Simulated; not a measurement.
# What PN (built on the sites of a database entry of SbAs) distorts into, part 2 of 3

Aim: this structure of PN (built on the sites of a database entry of SbAs) is to be tested for unstable modes, and one is followed downhill.

DFT PBEsol, scalar-relativistic, plane waves, PAW.

So far, highest frequency on the path or at a solved wavevector (cm⁻¹): step 2 (response at finite wavevector) 512. Also lowest frequency on the path (cm⁻¹): step 2 -545.

The structure was built from a prototype and need not be the compound's stable phase.

### Step 3. The mode frozen in, largest atomic shift 0 Å

The mode followed lies at q = (0, -0.5, -0.5) with frequency 469.3i cm⁻¹ and is 2-fold degenerate, one of the unstable modes though not the softest. At small amplitude the distorted cell has space group no. 11 by a symmetry search on the positions. The undistorted cell that holds it gives the zero of energy on the same k mesh.

System of this step: PN (built on the sites of a database entry of SbAs). It takes space group Fm-3m (No. 225, cubic). The conventional cell has a = 4.308 Å, b = 4.308 Å, c = 4.308 Å, α = 90.00°, β = 90.00°, γ = 90.00°. Nearest to P lie 6 N at 2.15 Å. Nearest to N lie 6 P at 2.15 Å. Farther neighbours and most contacts between anions are not listed.

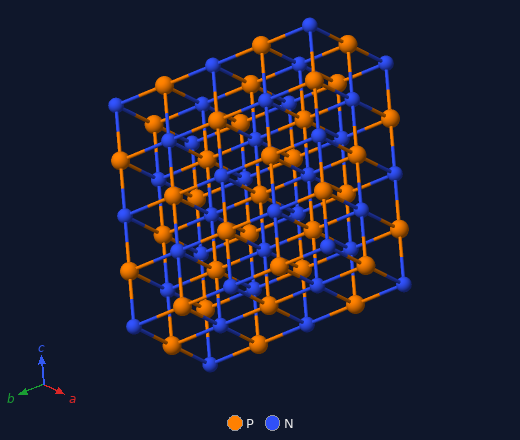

The cell of this step (phosphorus orange, nitrogen blue). 1×2×2 conventional cells are drawn. Some periodic images of atoms are drawn too.

input.yaml

```yaml
crystal:
  lattice:
    - [-1.5230062315, -0.8793080578, -2.4870027869]
    - [1.5230062315, -2.6379241733, 0.0]
    - [-3.0460124631, -1.7586161155, 2.4870027869]
  atoms:
    - { symbol: P, position: [0.5, 0.5, 0.0] }
    - { symbol: P, position: [0.0, 0.0, 0.5] }
    - { symbol: "N", position: [0.5, 0.5, 0.5] }
    - { symbol: "N", position: [0.0, 0.0, 0.0] }
kpoints:
  mp_grid: { grid: [10, 10, 8] }
hamiltonian:
  xc: pbesol
scf:
  occupations: { method: gaussian, width: 0.02 }
output:
  forces: true
  stress: true
  eigenvalues: true
```

The run is started by

```bash
$ dft run input.yaml --threads 4 --pin off --max-ram 7168MiB --backend cpu --events-out ev --progress --plain --runs-dir out
```

Numbers of over 12 decimals in the logs are rounded to 6 here.

Output:

```text
[...]
Crystal: 4 atoms, lattice volume = 39.967 Å³
Basis set: ecut = 420 eV, 775 PW (Γ), exchange–correlation on 48×48×60 points (8 copies of the dense FFT grid, shifted against one another)
Bands: 14, of which v1, the nominal top of the filled ones, is band 10 counted from 1 (9 counted from 0)
Symmetry: 8 space group operations
[...]
--- Band table (eV; the first three rows and the last of 252) ---
  k-point 0: bands = [... 6 lower, 8.1305, 8.8838, 8.8840, 8.8876, 14.8612, 17.9049, 17.9049, 17.9068]
  k-point 1: bands = [... 6 lower, 7.1652, 8.7254, 8.7257, 9.9373, 14.9770, 16.9143, 17.8258, 17.8258]
  k-point 2: bands = [... 6 lower, 6.2827, 8.3074, 8.3076, 11.2332, 14.9902, 15.3228, 17.7699, 17.7699]
  k-point 251: bands = [... 6 lower, 3.5373, 3.5373, 11.4356, 11.4356, 13.9892, 13.9892, 18.2529, 18.2529]
[key lines of the parts left out:]
SCF converged after 6 iterations
Free energy (F): -2233.299836 eV
Fermi energy:    12.798823 eV
P = ⅓ Tr σ = -0.0799 GPa (-0.799 kbar)
```

Run time: 2.1 s. Hardware: 4 threads of Arm Neoverse V1, shared host; peak memory 0.4 GiB.

This step gave:

| Quantity | Value |
| --- | --- |
| pressure | -0.07991 GPa |
| gap on the k-mesh | 0 eV |
| energy from the undistorted cell | 0 meV/atom |

The run ends at a pressure of -0.08 GPa.

### Step 4. The mode frozen in, largest atomic shift 0.32 Å

The atoms are moved along the unstable eigenvector, the largest shift by 0.32 Å, with the cell fixed.

input.yaml

```yaml
crystal:
  lattice:
    - [-1.5230062315, -0.8793080578, -2.4870027869]
    - [1.5230062315, -2.6379241733, 0.0]
    - [-3.0460124631, -1.7586161155, 2.4870027869]
  atoms:
    - { symbol: P, position: [0.4493434006, 0.4801333405, 6.4942e-05] }
    - { symbol: P, position: [0.0506565994, 0.0198666595, 0.499935058] }
    - { symbol: "N", position: [0.4021960105, 0.4616429889, 0.4998609773] }
    - { symbol: "N", position: [0.0978039895, 0.0383570111, 0.0001390227] }
kpoints:
  mp_grid: { grid: [10, 10, 8] }
hamiltonian:
  xc: pbesol
scf:
  occupations: { method: gaussian, width: 0.02 }
output:
  forces: true
  stress: true
  eigenvalues: true
  write_density: true
  write_potential: true
  elf: true
  volumetric_format: npy
```

Output:

```text
[...]
Crystal: 4 atoms, lattice volume = 39.967 Å³
Basis set: ecut = 420 eV, 775 PW (Γ), exchange–correlation on 48×48×60 points (8 copies of the dense FFT grid, shifted against one another)
Bands: 14, of which v1, the nominal top of the filled ones, is band 10 counted from 1 (9 counted from 0)
Symmetry: 2 space group operations
[...]
k-points: 404 of 800
[...]
--- Band table (eV; the first three rows and the last of 404) ---
  k-point 0: bands = [... 6 lower, 7.4540, 8.6752, 8.9170, 9.2405, 13.3980, 14.9722, 16.9835, 17.8706]
  k-point 1: bands = [... 6 lower, 7.3212, 7.7604, 8.8676, 10.1956, 13.2862, 14.8087, 16.1407, 17.8268]
  k-point 2: bands = [... 6 lower, 7.0019, 7.1901, 8.7206, 11.0376, 13.1054, 14.4591, 14.6861, 17.5207]
  k-point 403: bands = [... 6 lower, 5.2462, 5.2531, 10.0967, 10.1019, 13.7771, 13.7822, 18.4665, 18.4730]
[key lines of the parts left out:]
SCF converged after 6 iterations
Free energy (F): -2234.263921 eV
Fermi energy:    12.543858 eV
P = ⅓ Tr σ = 12.4050 GPa (124.050 kbar)
```

Wall time 4.7 s (4 threads); peak memory 0.48 GiB; 18 s of CPU time.

Numbers from this step:

* pressure: 12.41 GPa
* energy from the undistorted cell: -241.0 meV/atom

The energy, extrapolated to zero smearing, is -241.03 meV/atom against the undistorted cell.

The run ends at a pressure of 12.41 GPa, with forces up to 0.87 eV/Å.

### Step 5. Energy along the mode, all amplitudes (two of the runs are shown above)

An imaginary frequency means negative curvature, so the energy should fall and then rise again as anharmonic terms take over.

This step gave:

```
depth at the lowest point sampled  : 241.0 meV/atom
largest atomic shift at that point : 0.32 Å
```

The energy from the parent by largest atomic shift:

```
largest atomic shift (Å)  energy from the parent (meV/atom)
                   0.000                                  0
                   0.040                              -7.07
                   0.080                              -28.0
                   0.140                              -80.3
                   0.220                               -170
                   0.320                               -241
                   0.450                              -99.1
                   0.600                                824
```

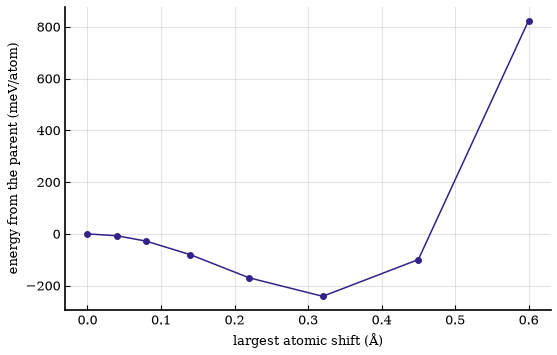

Energy from the parent against largest atomic shift.

Displacement at unit largest shift by atom:

```
atom  x (Å)  y (Å)  z (Å)  size
  P1   0.15   0.30   0.39  0.52
  P2  -0.15  -0.30  -0.39  0.52
  N3   0.28   0.59   0.76  1.00
  N4  -0.28  -0.59  -0.76  1.00
```

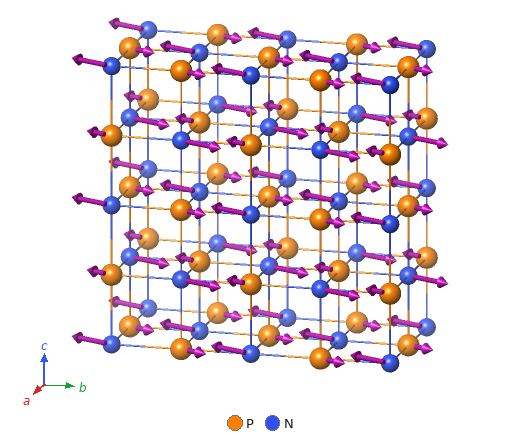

Displacement at unit largest shift as arrows, the longest 1.00 Å. 1×2×2 conventional cells are drawn. Some periodic images of atoms are drawn too.

The lowest of the steps tried is at 0.32 Å, 241 meV/atom below the parent; the bottom of the well need not coincide with a step.

### Step 6. Relaxing from the distorted cell

Starting from the lowest point found, all atoms and the cell are let go, so that strain and other modes of the same symmetry can join in.

Changes to input.yaml since step 4:

```diff
@@ -20,5 +20,6 @@
   eigenvalues: true
-  write_density: true
-  write_potential: true
-  elf: true
-  volumetric_format: npy
+relax:
+  adjacent_minimum: "off"
+  f_tol: 0.002
+  max_steps: 120
+  cell: { stress_tol: 0.03 }
```

Output:

```text
[...]
Crystal: 4 atoms, lattice volume = 39.967 Å³
Basis set: ecut = 420 eV, 775 PW (Γ), exchange–correlation on 48×48×60 points (8 copies of the dense FFT grid, shifted against one another)
Bands: 14, of which v1, the nominal top of the filled ones, is band 10 counted from 1 (9 counted from 0)
Symmetry: 2 space group operations
[...]
k-points: 404 of 800
[...]
SCF iter   1: F=—  HF=-2234.265676 eV  |F-HF|=—  |Δ(HF+E_count)|=         —  Δρ=5.82e-3  dr2=7.40e-3  ethr=1.77e-3  ⟨swp⟩=6.1  Hψ=37391  notcnv=0
[...]
SCF iter   6: F=-2234.263921 eV  HF=-2234.263921 eV  |F-HF|=5.17e-8  |Δ(HF+E_count)|=   1.33e-8  Δρ=8.90e-6  dr2=6.47e-8  ethr=5.00e-10  ⟨swp⟩=5.2  Hψ=24168  notcnv=0
SCF 1 converged in 6 iterations: F = -2234.263921 eV  dr2 = 6.47e-8
[...]
relax step   1: F+E_penalty+E_count = -2234.26392098 eV  Δ(F+E_penalty+E_count) = +0.000e0 eV  max|allowed force component| = 6.075e-1 eV/Å  Δτ_max = 0.0000 Å  P = +12.405 GPa  Ω = 39.967 Å³  (6 SCF iters, dr2 threshold 1.00e-7 eV, accepted)
Crystal: 4 atoms, lattice volume = 42.087 Å³
Basis set: ecut = 420 eV, 827 PW (Γ), exchange–correlation on 48×48×60 points (8 copies of the dense FFT grid, shifted against one another)
[...]
SCF iter   6: F=-2234.617493 eV  HF=-2234.617493 eV  |F-HF|=4.50e-8  |Δ(HF+E_count)|=   1.35e-8  Δρ=9.37e-6  dr2=6.05e-8  ethr=1.03e-9  ⟨swp⟩=3.3  Hψ=25098  notcnv=0
SCF 2 converged in 6 iterations: F = -2234.617493 eV  dr2 = 6.05e-8
[...]
relax step   2: F+E_penalty+E_count = -2234.61749285 eV  Δ(F+E_penalty+E_count) = -3.536e-1 eV  max|allowed force component| = 7.637e-1 eV/Å  Δτ_max = 0.0613 Å  P = +2.555 GPa  Ω = 42.087 Å³  energy of the carried Pulay correction = -6.023e-3 eV  (6 SCF iters, dr2 threshold 4.00e-7 eV, accepted)
Crystal: 4 atoms, lattice volume = 43.452 Å³
Basis set: ecut = 420 eV, 859 PW (Γ), exchange–correlation on 48×48×60 points (8 copies of the dense FFT grid, shifted against one another)
[...]
SCF iter   6: F=-2235.003293 eV  HF=-2235.003293 eV  |F-HF|=2.84e-9  |Δ(HF+E_count)|=   2.17e-7  Δρ=1.55e-5  dr2=8.65e-8  ethr=2.00e-9  ⟨swp⟩=6.6  Hψ=28365  notcnv=0
SCF 3 converged in 6 iterations: F = -2235.003293 eV  dr2 = 8.65e-8
[...]
relax step   3: F+E_penalty+E_count = -2235.00329344 eV  Δ(F+E_penalty+E_count) = -3.858e-1 eV  max|allowed force component| = 8.068e-1 eV/Å  Δτ_max = 0.0977 Å  P = -4.362 GPa  Ω = 43.452 Å³  energy of the carried Pulay correction = -9.740e-3 eV  (6 SCF iters, dr2 threshold 4.00e-7 eV, accepted)
[... from here on, the SCF cycles and remarks between the steps are left out ...]
relax step   4: F+E_penalty+E_count = -2235.40556409 eV  Δ(F+E_penalty+E_count) = -4.023e-1 eV  max|allowed force component| = 6.830e-1 eV/Å  Δτ_max = 0.0835 Å  P = -7.349 GPa  Ω = 43.970 Å³  energy of the carried Pulay correction = -1.112e-2 eV  (6 SCF iters, dr2 threshold 4.00e-7 eV, accepted)
relax step   5: F+E_penalty+E_count = -2235.82526969 eV  Δ(F+E_penalty+E_count) = -4.197e-1 eV  max|allowed force component| = 7.967e-1 eV/Å  Δτ_max = 0.0712 Å  P = -5.767 GPa  Ω = 43.408 Å³  energy of the carried Pulay correction = -9.623e-3 eV  (6 SCF iters, dr2 threshold 4.00e-7 eV, accepted)
relax step   6: F+E_penalty+E_count = -2236.09008798 eV  Δ(F+E_penalty+E_count) = -2.648e-1 eV  max|allowed force component| = 3.721e-1 eV/Å  Δτ_max = 0.0318 Å  P = -2.116 GPa  Ω = 42.119 Å³  energy of the carried Pulay correction = -6.112e-3 eV  (6 SCF iters, dr2 threshold 4.00e-7 eV, accepted)
relax step   7: F+E_penalty+E_count = -2236.18966602 eV  Δ(F+E_penalty+E_count) = -9.958e-2 eV  max|allowed force component| = 3.479e-1 eV/Å  Δτ_max = 0.0441 Å  P = -2.319 GPa  Ω = 41.844 Å³  energy of the carried Pulay correction = -5.350e-3 eV  (6 SCF iters, dr2 threshold 4.00e-7 eV, accepted)
relax step   8: F+E_penalty+E_count = -2236.23591048 eV  Δ(F+E_penalty+E_count) = -4.624e-2 eV  max|allowed force component| = 2.342e-1 eV/Å  Δτ_max = 0.0471 Å  P = +1.283 GPa  Ω = 40.993 Å³  energy of the carried Pulay correction = -2.955e-3 eV  (6 SCF iters, dr2 threshold 4.00e-7 eV, accepted)
relax step   9: F+E_penalty+E_count = -2236.23418166 eV  Δ(F+E_penalty+E_count) = +1.729e-3 eV  max|allowed force component| = 2.235e-1 eV/Å  Δτ_max = 0.0520 Å  P = -0.720 GPa  Ω = 40.650 Å³  energy of the carried Pulay correction = -1.975e-3 eV  (6 SCF iters, dr2 threshold 4.00e-7 eV, rejected (line search))
relax step  10: F+E_penalty+E_count = -2236.25132636 eV  Δ(F+E_penalty+E_count) = -1.542e-2 eV  max|allowed force component| = 5.415e-2 eV/Å  Δτ_max = 0.0295 Å  P = -0.186 GPa  Ω = 41.067 Å³  energy of the carried Pulay correction = -3.166e-3 eV  (8 SCF iters, accepted)
relax step  11: F+E_penalty+E_count = -2236.25184323 eV  Δ(F+E_penalty+E_count) = -5.169e-4 eV  max|allowed force component| = 1.490e-2 eV/Å  Δτ_max = 0.0045 Å  P = -0.024 GPa  Ω = 41.056 Å³  energy of the carried Pulay correction = -3.135e-3 eV  (6 SCF iters, dr2 threshold 4.00e-7 eV, accepted)
relax step  12: F+E_penalty+E_count = -2236.25188776 eV  Δ(F+E_penalty+E_count) = -4.453e-5 eV  max|allowed force component| = 2.888e-3 eV/Å  Δτ_max = 0.0009 Å  P = +0.002 GPa  Ω = 41.052 Å³  energy of the carried Pulay correction = -3.122e-3 eV  (6 SCF iters, dr2 threshold 4.65e-8 eV, accepted)
relax step  13: F+E_penalty+E_count = -2236.25189640 eV  Δ(F+E_penalty+E_count) = -8.639e-6 eV  max|allowed force component| = 2.071e-4 eV/Å  Δτ_max = 0.0002 Å  P = -0.000 GPa  Ω = 41.049 Å³  energy of the carried Pulay correction = -3.115e-3 eV  (6 SCF iters, dr2 threshold 3.52e-9 eV, accepted)
relax step  14: F+E_penalty+E_count = -2236.35889919 eV  Δ(F+E_penalty+E_count) = -1.070e-1 eV  max|allowed force component| = 9.983e-3 eV/Å  Δτ_max = 0.0000 Å  P = +2.722 GPa  Ω = 41.049 Å³  stress off target by 5.31e0 GPa  SCF on the basis re-selected at this cell (its energy is not comparable with the rows above)  (7 SCF iters)
relax step  15: F+E_penalty+E_count = -2236.38661272 eV  Δ(F+E_penalty+E_count) = -2.771e-2 eV  max|allowed force component| = 2.577e-2 eV/Å  Δτ_max = 0.0153 Å  P = +0.754 GPa  Ω = 42.428 Å³  energy of the carried Pulay correction = -4.874e-3 eV  (6 SCF iters, dr2 threshold 4.00e-7 eV, accepted)
relax step  16: F+E_penalty+E_count = -2236.38783446 eV  Δ(F+E_penalty+E_count) = -1.222e-3 eV  max|allowed force component| = 1.094e-2 eV/Å  Δτ_max = 0.0057 Å  P = -0.017 GPa  Ω = 43.110 Å³  energy of the carried Pulay correction = -7.767e-3 eV  (6 SCF iters, dr2 threshold 4.00e-7 eV, accepted)
relax step  17: F+E_penalty+E_count = -2236.38804581 eV  Δ(F+E_penalty+E_count) = -2.114e-4 eV  max|allowed force component| = 1.160e-2 eV/Å  Δτ_max = 0.0026 Å  P = -0.035 GPa  Ω = 43.087 Å³  energy of the carried Pulay correction = -7.658e-3 eV  (6 SCF iters, dr2 threshold 7.95e-8 eV, accepted)
relax step  18: F+E_penalty+E_count = -2236.38808315 eV  Δ(F+E_penalty+E_count) = -3.734e-5 eV  max|allowed force component| = 4.100e-3 eV/Å  Δτ_max = 0.0017 Å  P = +0.006 GPa  Ω = 43.084 Å³  energy of the carried Pulay correction = -7.640e-3 eV  (6 SCF iters, dr2 threshold 1.85e-8 eV, accepted)
relax step  19: F+E_penalty+E_count = -2236.38806721 eV  Δ(F+E_penalty+E_count) = +1.594e-5 eV  max|allowed force component| = 6.696e-4 eV/Å  Δτ_max = 0.0004 Å  P = +0.003 GPa  Ω = 43.088 Å³  energy of the carried Pulay correction = -7.660e-3 eV  (6 SCF iters, dr2 threshold 3.92e-9 eV, accepted)
relax step  20: F+E_penalty+E_count = -2236.39883248 eV  Δ(F+E_penalty+E_count) = -1.077e-2 eV  max|allowed force component| = 1.619e-3 eV/Å  Δτ_max = 0.0000 Å  P = +0.131 GPa  Ω = 43.088 Å³  stress off target by 4.35e-1 GPa  SCF on the basis re-selected at this cell (its energy is not comparable with the rows above)  (6 SCF iters)
relax step  21: F+E_penalty+E_count = -2236.39877548 eV  Δ(F+E_penalty+E_count) = +5.700e-5 eV  max|allowed force component| = 6.888e-3 eV/Å  Δτ_max = 0.0042 Å  P = +0.141 GPa  Ω = 43.251 Å³  energy of the carried Pulay correction = -4.949e-4 eV  (6 SCF iters, dr2 threshold 4.00e-7 eV, accepted)
relax step  22: F+E_penalty+E_count = -2236.39862995 eV  Δ(F+E_penalty+E_count) = +1.455e-4 eV  max|allowed force component| = 2.665e-4 eV/Å  Δτ_max = 0.0003 Å  P = +0.003 GPa  Ω = 43.306 Å³  energy of the carried Pulay correction = -6.673e-4 eV  (6 SCF iters, dr2 threshold 1.15e-7 eV, accepted)
relax step  23: F+E_penalty+E_count = -2236.39930308 eV  Δ(F+E_penalty+E_count) = -6.731e-4 eV  max|allowed force component| = 2.167e-4 eV/Å  Δτ_max = 0.0000 Å  P = +0.008 GPa  Ω = 43.306 Å³  stress off target by 3.94e-2 GPa  SCF on the basis re-selected at this cell (its energy is not comparable with the rows above)  (8 SCF iters)
relax step  24: F+E_penalty+E_count = -2236.39925483 eV  Δ(F+E_penalty+E_count) = +4.825e-5 eV  max|allowed force component| = 1.118e-3 eV/Å  Δτ_max = 0.0009 Å  P = +0.001 GPa  Ω = 43.325 Å³  energy of the carried Pulay correction = -5.653e-5 eV  (6 SCF iters, dr2 threshold 3.88e-9 eV, accepted)
[...]
SCF iter   8: F=-2236.399334 eV  HF=-2236.399334 eV  |F-HF|=4.55e-13  |Δ(HF+E_count)|=    0.00e0  Δρ=2.87e-10  dr2=1.81e-17  ethr=1.00e-12  ⟨swp⟩=2.8  Hψ=19111  notcnv=0
SCF 25 converged in 8 iterations: F = -2236.399334 eV  dr2 = 1.81e-17
relax step  25: F+E_penalty+E_count = -2236.39933442 eV  Δ(F+E_penalty+E_count) = -7.958e-5 eV  max|allowed force component| = 1.101e-3 eV/Å  Δτ_max = 0.0000 Å  P = +0.002 GPa  Ω = 43.325 Å³  stress off target by 1.26e-2 GPa  SCF on the basis re-selected at this cell (its energy is not comparable with the rows above)  (8 SCF iters)
[...]
SCF converged after 8 iterations
Free energy (F): -2236.399334 eV
[...]
Internal energy: -2236.399260 eV  (E = F + TS)
E sigma→0 (E₀):  -2236.399297 eV
Entropy (-TS):   -0.000075 eV (-0.019 meV/atom)
Fermi energy:    10.050256 eV
[...]
--- Forces (eV/Å), atoms counted from 1 ---
  atom   1  P     -0.00066261    -0.00039565    -0.00110071
  atom   2  P      0.00066261     0.00039565     0.00110071
  atom   3  N     -0.00005078    -0.00000499    -0.00006457
  atom   4  N      0.00005078     0.00000499     0.00006457
  max |Σ_I F_I| component: 0.00e0 eV/Å
--- Stress (GPa, compression-positive) ---
        0.000212      -0.003535       0.008859
       -0.003536       0.000418       0.006437
        0.008858       0.006436       0.004938
  P = ⅓ Tr σ = 0.0019 GPa (0.019 kbar)
--- Band table (eV; the first three rows and the last of 404) ---
  k-point 0: bands = [... 6 lower, 6.6884, 6.7254, 7.4494, 7.5283, 13.1183, 13.7374, 15.5255, 15.5328]
  k-point 1: bands = [... 6 lower, 6.2087, 6.3091, 7.3432, 8.1355, 12.3629, 14.4183, 15.3982, 15.6095]
  k-point 2: bands = [... 6 lower, 5.2859, 5.9492, 6.7462, 9.5889, 11.0951, 15.2701, 15.8838, 15.9634]
  k-point 403: bands = [... 6 lower, 5.7722, 5.7723, 9.0008, 9.0009, 16.2095, 16.2095, 17.2319, 17.2320]
--- Relaxed structure (21 steps of the walk, 20 accepted, 4 SCFs on fresh bases) ---
  F+E_penalty+E_count = -2236.39933442 eV   max|allowed force component| = 1.101e-3 eV/Å   (the final SCF, on the basis selected at the relaxed cell)
  cell:  # Å, volume = 43.3251 Å³
    - [-1.885897, -1.088836, -3.079682]
    - [1.699573, -2.943772, -4.572746982012266e-6]
    - [-2.389468, -1.379572, 1.950988]
  atoms:
    - { symbol: P, position: [0.453948, 0.499998, 2.2279476644126994e-7] }
    - { symbol: P, position: [0.046052, 1.7231302359541646e-6, 0.500000] }
    - { symbol: N, position: [0.248602, 0.500000, 0.500000] }
    - { symbol: N, position: [0.251398, -3.177897147011191e-7, 9.6241252189877e-9] }
```

Run time: 1.7 min. Hardware: 4 threads; peak memory 0.53 GiB.

(Part 2 of 3 ends here.)

[Logs are printed without paths, hosts, clocks, repeated set-up lines and the standing remarks that a program may print on its own settings, such as how far it seeks lower states.]

[Hosts, paths, dates, database ids (printed as entryN), source tags and the programs' standing remarks are cut or masked in the printed files.]
